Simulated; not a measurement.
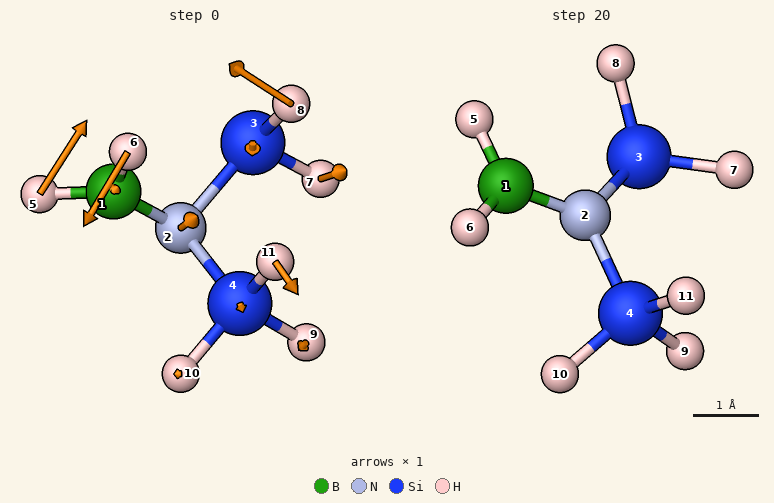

The structure of BSi$_{2}$NH$_{7}$ (multiplicity 2) (coarse preliminary run) before (left) and after (right) a relaxation, at one scale. The orange arrows give the displacements, at their true length.

Style: ball-and-stick. Shown at a tilt.

The start comes from a force field.

Level of theory: UKS PBE-D4/def2-SVP. Settings: force threshold 0.03 eV/Å; at most 200 steps.

### Summarise the run.

After 18 accepted moves (20 points after the start) the energy has fallen by 1.469 eV. The largest force component goes from 2.9 to 0.023 eV/Å. The line search rejected the trial steps at points 12, 18 of the run, counted from 0. The atom that moves furthest after the best rigid fit is H8 (1.83 Å). By element the largest moves are H 1.83 Å, N 0.63 Å, Si 0.34 Å, B 0.18 Å. Near-neighbour distances that change, for instance: Si4–H11 1.390 → 1.503 Å, B1–N2 1.508 → 1.424 Å, Si3–H7 1.445 → 1.511 Å, N2–Si4 1.841 → 1.793 Å. Among the angles between lasting bonds that change: B1–N2–Si4 103.6° → 119.3°, B1–N2–Si3 108.9° → 120.8°, Si3–N2–Si4 108.6° → 119.8°.

Timing: the run behind this (11 atoms in its input) took 35 s of wall time on 4 threads of Arm Neoverse V1. Launch command: `dft run in.yaml --threads 4 --pin off --events-out ev --progress --plain --max-ram 10444MiB`. The host was shared, and the program was a development build.
